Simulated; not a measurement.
## BN (honeycomb monolayer): the G0W0 gap against the k mesh

Aim: the G0W0 gap of BN (honeycomb monolayer) on a series of meshes, at fixed bands and cutoff.

Main program and level: unnamed code; G0W0 on PBE, plane waves, PAW; PAW set soft_1.

## (1) Starting point

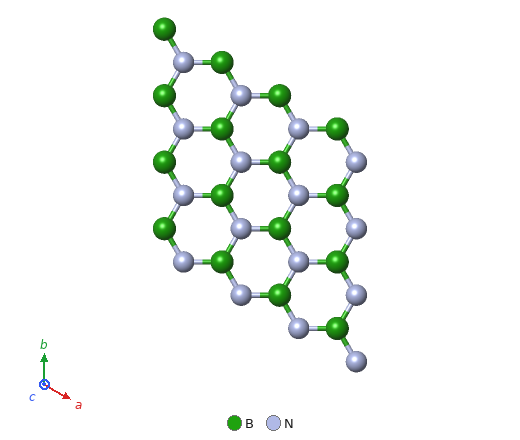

The starting structure, seen from above (boron green, nitrogen light blue). 4×4×1 cells are drawn.

The cell holds 2 atoms: 1 B and 1 N. Cell: a = 2.511 Å, b = 2.511 Å, c = 23.200 Å, α = 90.0°, β = 90.0°, γ = 120.0°. Vacuum lies along c.

Coordinates:

```
B N
1.0
     2.51136    0.00000    0.00000
    -1.25568    2.17490    0.00000
     0.00000    0.00000   23.20000
B N
1 1
Direct
  0.33333 0.66667 0.50000
  0.66667 0.33333 0.50000
```

The structure was relaxed with PBE. The runs that relaxed it are not among those shown. The Coulomb interaction is cut off across the vacuum.

## (2) The 3×3×1 mesh

G0W0 replaces the xc potential by the self-energy, built once from these orbitals. Only a window of levels is corrected, while the sums run over the empty bands that the input names. This step takes PAW set soft_1 files.

File input.yaml:

```yaml
crystal:
  lattice:
    - [2.5113596671, 0.0, 0.0]
    - [-1.2556798335, 2.1749012698, 0.0]
    - [0.0, 0.0, 23.2]
  atoms:
    - { symbol: B, position: [0.3333333333, 0.6666666667, 0.4999996742] }
    - { symbol: "N", position: [0.6666666667, 0.3333333333, 0.5000003258] }
  periodic: [true, true, false]
kpoints:
  mp_grid: { grid: [3, 3, 1] }
hamiltonian:
  xc: pbe
  pseudopotentials: { kind: paw, paw: { folder: soft_1 } }
scf:
  occupations: { method: fixed }
gw:
  n_empty_bands: 154
  ecut_chi: 66.0
  qp_bands: [v2, c2]
  qp_kpoints: band_edges
  screening: { model: contour_deformation }
```

Run with:

```
$ dft run input.yaml --threads 3 --pin off --max-ram 92160MiB --backend cuda --events-out ev --progress --plain --runs-dir out --devices 1 --max-vram 13GiB
```

Numbers of over 12 decimals in the logs are rounded to 6 here.

The log of the run:

```text
Warning: the atoms were moved onto the symmetric positions of the space group found under crystal.symmetry.tolerance 1.0e-5 (fractional; no operation is sought that the atoms, as they stand in a round, miss by more than twice it, and no atom is moved by as much as it), and the run uses the moved positions. Before a round's move an operation carried an atom to 1.51e-5 Å from where it should land, the largest such dist [...]
GPUs: using 1 of 1 available (devices: 1).
Engine: dft, x86_64-unknown-linux-gnu
Pseudopotentials: kind: paw
Pseudopotential: B, paw, valence charge 3, recommended cutoff 420 eV (normal), soft_1/B.paw
Pseudopotential: N, paw, valence charge 5, recommended cutoff 420 eV (normal), soft_1/N.paw
Functional definition: PBE
  parameter kappa = 0.804
  parameter beta = 0.066725
  exchange = pbe_x(kappa = kappa, mu = beta*pi^2/3)
  correlation = pbe_c(beta = beta)
device memory: the entry about to start is reckoned to put 0.9 GiB on a device that reports 48.4 GiB free (of which the cap on the GPU budget leaves the run 13.0 GiB)
GPU FFT provider: cuFFT
GPU libraries: cuBLAS 13.8.2, cuFFT 12.4.0, cuSOLVER 12.3.4
Crystal: 2 atoms, lattice volume = 126.717 Å³
Basis set: ecut = 420 eV, 2471 PW (Γ)
Bands: 8, of which v1, the nominal top of the filled ones, is band 4 counted from 1 (3 counted from 0)
Symmetry: 12 space group operations
Space group: P-6m2 (ITA 187), of the structure as read, at distance tolerance 5.0e-5 Å
k-points: 3 of 9 (time reversal used)
Non-local potential: B, projectors of the file, l = 0: 2, l = 1: 2, l = 2: 1
Non-local potential: N, projectors of the file, l = 0: 2, l = 1: 2, l = 2: 1
PAW form: soft (Blöchl's): semilocal exchange-correlation on the pseudo side does not see the compensation charge
PAW one-centre angular grid: B, 110 points (default); XC on 64 Gauss nodes
PAW one-centre angular grid: N, 110 points (default); XC on 64 Gauss nodes
Initial density: superposition of atomic densities (neutral atoms: chi_scale 0, normalization atom)
Initial wavefunctions: pseudopotential atomic-orbital guess
GPU buffer pool allocated for 51840 grid points (all kernels)
GPU transforms: local potential and band sums: pruned to the plane-wave sphere, on 18×18×160
Functional: x = pbe(κ = 0.804, μ = 0.219515), c = pbe(β = 0.066725)
SCF iter   1: F=—  HF=-544.219311 eV  |F-HF|=—  |Δ(HF+E_count)|=         —  Δρ=6.36e-2  dr2=5.27e0  ethr=3.10e-3  ⟨swp⟩=6.3  Hψ=198  notcnv=0  defer=6
preconditioner: auto → none  [insulator: Δε(μ)=6.509 eV  Ē_g=18.997 eV  n_scr=12 (ndim 8)  ℏωp=9.3 eV  f_vac=0.793  ε∞_Penn≈1.2]
SCF iter   2: F=—  HF=-542.507024 eV  |F-HF|=—  |Δ(HF+E_count)|=    1.71e0  Δρ=2.98e-2  dr2=6.09e-1  ethr=3.10e-3  ⟨swp⟩=3.7  Hψ=90  notcnv=0  defer=4
SCF iter   3: F=—  HF=-542.342422 eV  |F-HF|=—  |Δ(HF+E_count)|=   1.65e-1  Δρ=9.84e-3  dr2=6.49e-2  ethr=3.10e-3  ⟨swp⟩=2.7  Hψ=60  notcnv=0  defer=4
SCF iter   4: F=—  HF=-542.332728 eV  |F-HF|=—  |Δ(HF+E_count)|=   9.69e-3  Δρ=2.67e-3  dr2=3.41e-3  ethr=8.11e-4  ⟨swp⟩=3.7  Hψ=50  notcnv=0  defer=6
SCF iter   5: F=—  HF=-542.333231 eV  |F-HF|=—  |Δ(HF+E_count)|=   5.03e-4  Δρ=2.68e-4  dr2=9.21e-5  ethr=4.26e-5  ⟨swp⟩=3.3  Hψ=43  notcnv=0  defer=6
SCF iter   6: F=—  HF=-542.333226 eV  |F-HF|=—  |Δ(HF+E_count)|=   5.39e-6  Δρ=4.29e-5  dr2=1.62e-6  ethr=1.15e-6  ⟨swp⟩=2.7  Hψ=48  notcnv=0  defer=6
SCF iter   7: F=-542.333227 eV  HF=-542.333227 eV  |F-HF|=7.67e-8  |Δ(HF+E_count)|=   9.82e-7  Δρ=1.13e-5  dr2=9.69e-8  ethr=1.25e-9  ⟨swp⟩=11.7  Hψ=249  notcnv=0
SCF 1 converged in 7 iterations: F = -542.333227 eV  dr2 = 9.69e-8
[...]
device memory: the entry about to start is reckoned to put 1.4 GiB on a device that reports 47.6 GiB free (of which the cap on the GPU budget leaves the run 13.0 GiB)
NSCF: frozen V_eff on 3 k-points
[...]
device memory: the entry about to start is reckoned to put 4.1 GiB on a device that reports 47.5 GiB free (of which the cap on the GPU budget leaves the run 13.0 GiB)
NSCF: frozen V_eff on 3 k-points
G₀W₀ screening: q 1/3
[... further progress lines ...]
device memory: the entry about to start is reckoned to put 0.3 GiB on a device that reports 46.7 GiB free (of which the cap on the GPU budget leaves the run 13.0 GiB)
NSCF: frozen V_eff on 1 k-points
SCF converged after 7 iterations
Free energy (F): -542.333227 eV
Harris-Foulkes:  -542.333227 eV  (|F-HF|=7.67e-8)
Internal energy: -542.333227 eV  (E = F + TS)
E sigma→0 (E₀):  -542.333227 eV
Fermi energy:    -5.772692 eV
--- Per-component energies (eV) ---
  E_band       = -103.072225
  E_kinetic    = 181.288167
  E_local      = -5807.163229  (includes V_loc(G=0)·N_el)
  E_nonlocal   = 42.827896
  E_hartree    = 2808.436024
  E_xc         = -91.744538
  E_vxc        = -113.118187  (∫ρ·V_xc dr)
  E_paw        = -207.040370  (= ΣΔE_a)
  E_vpaw       = -23.787481  (= ΣTr[D̂ρ^β])
  E_aug_tail   = 0.000921  (compensation charges beyond the density's cutoff)
  E_ewald      = 2531.061902
  E_smearing   = -0.000000  (= −TS)
  E_closure    = 0.000000  (closes the sum)
  Σ components = -542.333227   (vs F -542.333227, Δ=0.00e0)
--- Band table (eV) ---
  k-point 0: bands = ["-23.3990", "-11.0024", "-7.1205", "-7.1205", "-1.1267 (-1.1269°)", "-0.2300 (-0.2444°)", "0.4814", "0.7703"]
  k-point 1: bands = ["-21.4668", "-12.6419", "-9.3545", "-8.3596", "1.2165", "2.2167 (2.2166°)", "3.4700", "3.9186"]
  k-point 2: bands = ["-19.7567", "-13.6498", "-12.9436", "-5.7727", "-1.1556", "6.5189", "7.4951", "8.7596"]
  ° read free of the cell's end (the report's vacuum.weakly_bound_levels)
--- G₀W₀: contour deformation, 5 samples at zero and on the imaginary axis and 1 off it, 9 q-points, 154 empty bands' worth ---
  eigenvalues of the whole cell's RPA ε∞ on this k-mesh (on a slab, of 1 + 4πα/V) = 1.0832, 1.6381, 1.6381; static W/v taken at q = 0 is 0.720023
  gw.qp_kpoints: band_edges: 3 of 3 stored k-points solved, in 1 pass; an edge of the gap read off the rows below is read off those points alone
    ik  band        ε_KS         Σx   Σc(E_QP)       V_xc       Z   E_QP_lin       E_QP  E_QP is
     0     3     -7.1205   -23.9404     3.8670   -19.1592  0.7718    -8.0521    -8.0346  root
     0     4     -7.1205   -23.9404     3.8670   -19.1592  0.7718    -8.0521    -8.0346  root
     0     5     -1.1267    -1.5401    -1.8398    -3.8321  0.8894    -0.6721    -0.6745  root
     0     6     -0.2300    -0.5875    -0.9524    -1.7880  0.9305     0.0185     0.0180  root
     1     3     -9.3545   -23.5729     4.2776   -18.2315  0.7577   -10.4454   -10.4183  root
     1     4     -8.3596   -18.8492     3.0895   -14.5917  0.7604    -9.5619    -9.5276  root
     1     5      1.2165    -7.0302    -3.9576   -12.5990  0.7905     2.8900     2.8276  root
     1     6      2.2167    -2.1099    -2.2891    -5.0594  0.8686     2.8835     2.8770  root
     2     3    -12.9436   -23.8177     5.1535   -17.2834  0.7246   -14.3804   -14.3244  root
     2     4     -5.7727   -20.8691     2.8462   -17.1603  0.7732    -6.6497    -6.6352  root
     2     5     -1.1556    -5.7522    -4.2401   -11.4287  0.7945     0.3251     0.2808  root
     2     6      6.5189    -2.4798    -3.4769    -6.7950  0.8228     7.3710     7.3572  root
```

Wall time 7.2 s (1 × NVIDIA H100 80GB HBM3 (shared by 6 runs) with 3 threads of AMD EPYC 7R13 (Zen 3), shared host); peak memory 1 GiB.

This step gave:

```
bands summed                                 : 158
plane waves in the screening matrix          : 169
q-points in the mesh                         : 9
G0W0 gap on the mesh                         : 5.961 eV
k of the valence top                         : 0.3333, 0.3333, 0
k of the conduction bottom                   : 0, 0, 0
starting gap on the mesh                     : 4.617 eV
Z at the valence top                         : 0.7732
Z at the conduction bottom                   : 0.8894
least direct G0W0 gap on the computed points : 6.916 eV
```

The gap on the mesh goes from 4.62 eV to 5.96 eV, a correction of +1.34 eV, though a band edge has moved to another state.

## (3) The 6×6×1 mesh

Only the mesh changes. It samples the long-range screening, which converges on its own terms.

input.yaml, as its differences from that of step 2:

```diff
@@ -10,3 +10,3 @@
 kpoints:
-  mp_grid: { grid: [3, 3, 1] }
+  mp_grid: { grid: [6, 6, 1] }
 hamiltonian:
```

The log of the run:

```text
[...]
GPUs: using 1 of 1 available (devices: 1).
[...]
GPU FFT provider: cuFFT
GPU libraries: cuBLAS 13.8.2, cuFFT 12.4.0, cuSOLVER 12.3.4
Crystal: 2 atoms, lattice volume = 126.717 Å³
Basis set: ecut = 420 eV, 2471 PW (Γ)
Bands: 8, of which v1, the nominal top of the filled ones, is band 4 counted from 1 (3 counted from 0)
[... 1 set-up line as in the run before ...]
[...]
k-points: 7 of 36 (time reversal used)
[...]
GPU buffer pool allocated for 51840 grid points (all kernels)
[...]
SCF iter   1: F=—  HF=-544.276581 eV  |F-HF|=—  |Δ(HF+E_count)|=         —  Δρ=6.29e-2  dr2=5.18e0  ethr=3.10e-3  ⟨swp⟩=6.7  Hψ=468  notcnv=0  defer=14
[...]
SCF iter   8: F=-542.434036 eV  HF=-542.434036 eV  |F-HF|=4.04e-9  |Δ(HF+E_count)|=   7.10e-8  Δρ=2.28e-6  dr2=5.13e-9  ethr=1.25e-9  ⟨swp⟩=10.4  Hψ=514  notcnv=0
SCF 1 converged in 8 iterations: F = -542.434036 eV  dr2 = 5.13e-9
[...]
0     3     -7.1672   -23.6071     3.3992   -19.1581  0.7992    -8.2321    -8.2169  root
     0     4     -7.1672   -23.6071     3.3992   -19.1581  0.7992    -8.2321    -8.2169  root
     0     5     -1.1232    -1.4719    -1.7372    -3.8371  0.9033    -0.4917    -0.4951  root
     0     6     -0.2275    -0.5884    -0.8836    -1.7889  0.9402     0.0899     0.0893  root
     1     3     -9.1297   -23.5302     3.8323   -18.4412  0.7815   -10.4150   -10.3863  root
     1     4     -8.0473   -23.4146     3.5700   -18.7183  0.7925    -9.1928    -9.1735  root
     1     5     -0.2338    -1.4453    -1.7570    -3.8481  0.9012     0.4158     0.4120  root
     1     6      0.6072    -0.7916    -0.9798    -2.1584  0.9336     0.9952     0.9941  root
[...]
6     3    -12.9717   -23.9015     5.0671   -17.2967  0.7320   -14.5800   -14.5095  root
     6     4     -5.8184   -20.6114     2.4519   -17.1762  0.7942    -6.8147    -6.8017  root
     6     5     -1.1546    -6.0530    -3.8161   -11.4614  0.8159     0.4749     0.4377  root
     6     6      6.5330    -2.4724    -3.2409    -6.7903  0.8760     7.5203     7.6100  root
[key lines of the parts left out:]
SCF converged after 8 iterations
Free energy (F): -542.434036 eV
Fermi energy:    -5.818395 eV
```

Run time: 8.1 s. Hardware: 1 × NVIDIA H100 80GB HBM3 (shared by 6 runs) with 3 threads; peak memory 1.1 GiB.

Numbers from this step:

```yaml
bands_summed: 158
plane_waves_in_the_screening_matrix: 169
q_points_in_the_mesh: 36
g0w0_gap_on_the_mesh: 6.307 eV
k_of_the_valence_top: 0.3333, 0.3333, 0
k_of_the_conduction_bottom: 0, 0, 0
starting_gap_on_the_mesh: 4.664 eV
z_at_the_valence_top: 0.7942
z_at_the_conduction_bottom: 0.9033
least_direct_g0w0_gap_on_the_computed_points: 7.239 eV
```

Against the run with 3×3×1 mesh, 154 empty bands, screening to 66 eV, PAW set soft_1 files, the gap moves by +0.35 eV, while the start moved by +0.05 eV.

## (4) The 12×12×1 mesh

input.yaml, as its differences from that of step 3:

```diff
@@ -10,3 +10,3 @@
 kpoints:
-  mp_grid: { grid: [6, 6, 1] }
+  mp_grid: { grid: [12, 12, 1] }
 hamiltonian:
```

The log of the run:

```text
[...]
GPUs: using 1 of 1 available (devices: 1).
[...]
GPU FFT provider: cuFFT
GPU libraries: cuBLAS 13.8.2, cuFFT 12.4.0, cuSOLVER 12.3.4
Crystal: 2 atoms, lattice volume = 126.717 Å³
Basis set: ecut = 420 eV, 2471 PW (Γ)
Bands: 8, of which v1, the nominal top of the filled ones, is band 4 counted from 1 (3 counted from 0)
[... 1 set-up line as in the run before ...]
[...]
1     6     -0.0161    -0.6225    -0.8984    -1.8531  0.9395     0.3168     0.3161  root
[...]
18     3    -12.9717   -23.9059     5.0629   -17.2967  0.7318   -14.5876   -14.5180  root
    18     4     -5.8180   -20.5681     2.4190   -17.1766  0.7960    -6.8026    -6.7905  root
    18     5     -1.1544    -6.0958    -3.7767   -11.4613  0.8176     0.4698     0.4343  root
    18     6      6.5336    -2.4722    -3.2511    -6.7900  0.9275     7.6496     7.6003  root
[key lines of the parts left out:]
SCF converged after 7 iterations
Free energy (F): -542.434268 eV
Fermi energy:    -5.818036 eV
```

Run time: 21 s. Hardware: 1 × NVIDIA H100 80GB HBM3 (shared by 6 runs) with 3 threads; peak memory 1.2 GiB; 33 s of CPU time.

This step gave:

```yaml
bands_summed: 158
plane_waves_in_the_screening_matrix: 169
g0w0_gap_on_the_mesh: 6.308 eV
k_of_the_valence_top: 0.3333, 0.3333, 0
k_of_the_conduction_bottom: 0, 0, 0
starting_gap_on_the_mesh: 4.664 eV
least_direct_g0w0_gap_on_the_computed_points: 7.225 eV
```

Against the run with 6×6×1 mesh, 154 empty bands, screening to 66 eV, PAW set soft_1 files, the gap moves by +0.002 eV.

## (5) The 18×18×1 mesh

input.yaml, as its differences from that of step 4:

```diff
@@ -10,3 +10,3 @@
 kpoints:
-  mp_grid: { grid: [12, 12, 1] }
+  mp_grid: { grid: [18, 18, 1] }
 hamiltonian:
```

The log of the run:

```text
[...]
GPUs: using 1 of 1 available (devices: 1).
[...]
GPU FFT provider: cuFFT
GPU libraries: cuBLAS 13.8.2, cuFFT 12.4.0, cuSOLVER 12.3.4
Crystal: 2 atoms, lattice volume = 126.717 Å³
Basis set: ecut = 420 eV, 2471 PW (Γ)
Bands: 8, of which v1, the nominal top of the filled ones, is band 4 counted from 1 (3 counted from 0)
[... 1 set-up line as in the run before ...]
[...]
1     6     -0.1336    -0.6025    -0.8877    -1.8159  0.9402     0.1925     0.1919  root
[...]
36     3    -12.9720   -23.9063     5.0590   -17.2967  0.7312   -14.5890   -14.5226  root
    36     4     -5.8182   -20.5633     2.4157   -17.1766  0.7961    -6.8013    -6.7892  root
    36     5     -1.1546    -6.1003    -3.7740   -11.4613  0.8178     0.4676     0.4324  root
    36     6      6.5334    -2.4724    -3.2564    -6.7901  0.8896     7.5934     7.5947  root
[key lines of the parts left out:]
SCF converged after 7 iterations
Free energy (F): -542.434244 eV
Fermi energy:    -5.818246 eV
```

Elapsed: 89 s, on 1 × NVIDIA H100 80GB HBM3 (shared by 6 runs) with 3 threads; peak memory 1.5 GiB.

This step gave:

| Quantity | Value |
| --- | --- |
| bands summed | 158 |
| plane waves in the screening matrix | 169 |
| G0W0 gap on the mesh | 6.308 eV |
| k of the valence top | 0.3333, 0.3333, 0 |
| k of the conduction bottom | 0, 0, 0 |
| starting gap on the mesh | 4.664 eV |
| least direct G0W0 gap on the computed points | 7.222 eV |

Against the run with 12×12×1 mesh, 154 empty bands, screening to 66 eV, PAW set soft_1 files, the gap moves by −0.0001 eV.

## (6) The meshes together

Times are wall times on 1 × NVIDIA H100 80GB HBM3 (shared by 6 runs) with 3 threads of AMD EPYC 7R13 (Zen 3), shared host, good to a factor of about two.

```
   mesh  points  irreducible  start (eV)  G0W0 (eV)  shift (eV)  mean of 1 + 4πα/V (set by the cell height)   time
  3×3×1       9            3       4.617      5.961      +1.344                                        1.45  7.2 s
  6×6×1      36            7       4.664      6.307      +1.643                                        1.37  8.1 s
12×12×1     144           19       4.664      6.308      +1.645                                        1.38   21 s
18×18×1     324           37       4.664      6.308      +1.644                                        1.38   89 s
```

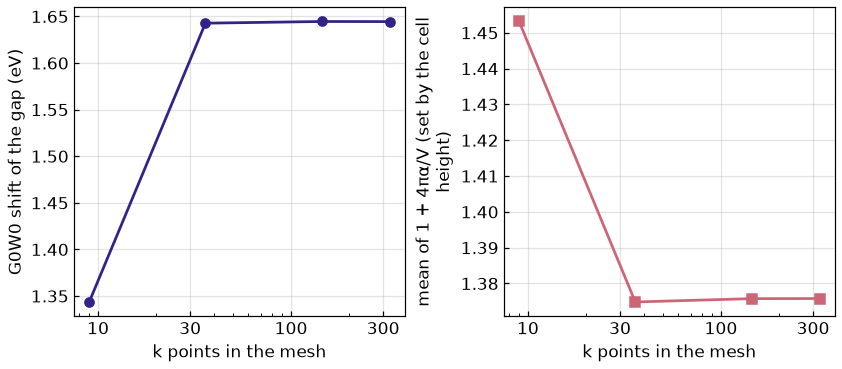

Shift and screening against the mesh.

## (7) Outcome

| Item | Value |
| --- | --- |
| 3×3×1 | 5.961 eV (shift +1.344) |
| 6×6×1 | 6.307 eV (shift +1.643) |
| 12×12×1 | 6.308 eV (shift +1.645) |
| 18×18×1 | 6.308 eV (shift +1.644) |
| settings | PBE start, 154 empty bands, 66 eV |

**Reading.** The shift is +1.34 eV on 3×3×1 and +1.64 eV on 18×18×1; the last step moves it by −0.0001 eV. The mean of 1 + 4πα/V (set by the cell height) ranges from 1.37 to 1.45 and ends at 1.38. On 18×18×1 the states that bound the G0W0 gap lie 4.695 eV apart in the start, so part of the shift is a change of edge. From 9 to 324 points the time grows 13-fold. Bands and cutoff are modest here, so the values stand off the basis limit.

[Paths, hosts, dates, memory and timing lines, banners, echoed tables and standing remarks are left out of the program output.]

[Logs are printed without paths, hosts, clocks, repeated set-up lines and the standing remarks that a program may print on its own settings, such as how far it seeks lower states.]

[Runs of the session that timed out or met a known fault of the program may be left out.]

[Cells called generated may have been cut or substituted from an entry of the Crystallography Open Database or the Materials Project.]

[Hosts, paths, dates, database ids (printed as entryN), source tags and the programs' standing remarks are cut or masked in the printed files.]
